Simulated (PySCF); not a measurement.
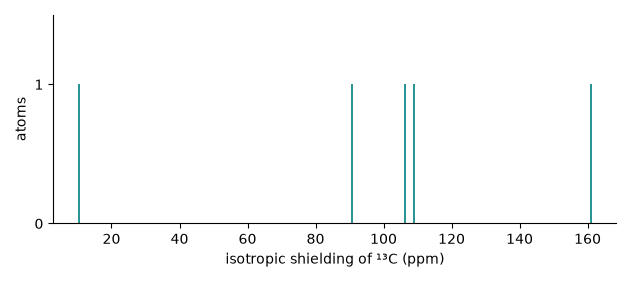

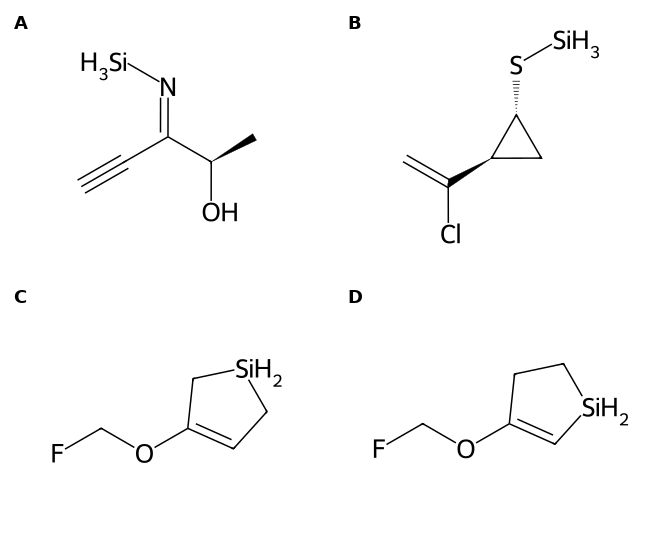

The sticks are computed shieldings of one of the molecules, for one fixed geometry (GFN2-xTB) with near-equal lines merged to their mean. Low shielding means a high chemical shift. Method: GIAO PBE0/pcSseg-1 NMR shielding, non-relativistic, gas phase (PySCF 2.14.0).

**Match the spectrum to a structure.**

A, `C#C/C(=N\[SiH3])[C@@H](C)O`. Its 5 C atoms give lines at 10.4, 90.7, 106.2, 108.8, 160.9 ppm.

The geometry is semi-empirical. Around Si such bond lengths and angles can be off by a tenth of an ångström or more and by several degrees, and values that hang on the shape move with them.

Time and hardware: 4 timed runs behind this (PBE0/pcSseg-1 NMR shielding; inputs of 17 atoms) took 68 to 83 s of wall time each, on one thread of Arm Neoverse N1. The hosts were shared with other jobs, which can slow a run.
